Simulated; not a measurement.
# Bond angles in 80SiO₂–20Na₂O (mol %) glass

An 80SiO₂–20Na₂O (mol %) glass at 2.44 g/cm³. 135 atoms were held at 4500 K as a melt, then quenched to 300 K at 20 K/ps, with the pair potential of Pedone and co-workers (2006). After that cell and atoms were relaxed with PBE, which took the density from 2.38 to 2.44 g/cm³.

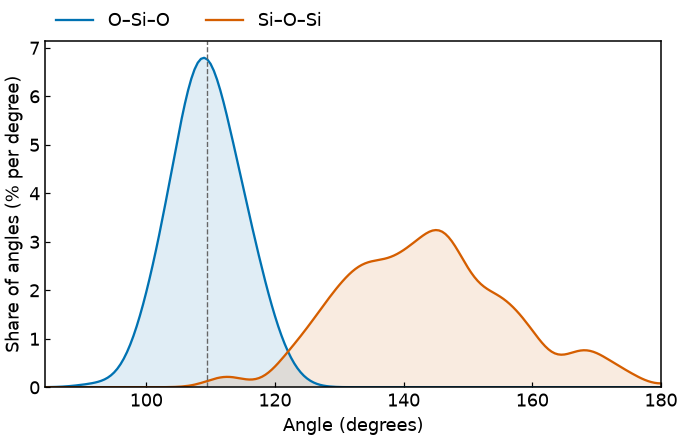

The O–Si–O angles average 109.3° with a standard deviation of 5.1°; every Si atom has four neighbours, and a regular tetrahedron has 109.5° (dashed). The Si–O–Si angles average 143.7° with a standard deviation of 12.8°. The order is thus within the units; the joints between them vary far more. The curves are smoothed by 3°.

Values given without a source come from calculations.

The run (cell relaxation, PBE, Na2Si4O9, 135 atoms, k-mesh 1×1×1, cutoff 420 eV) took 4 min on 4 threads of Intel Xeon 6975P-C (Granite Rapids), shared host.
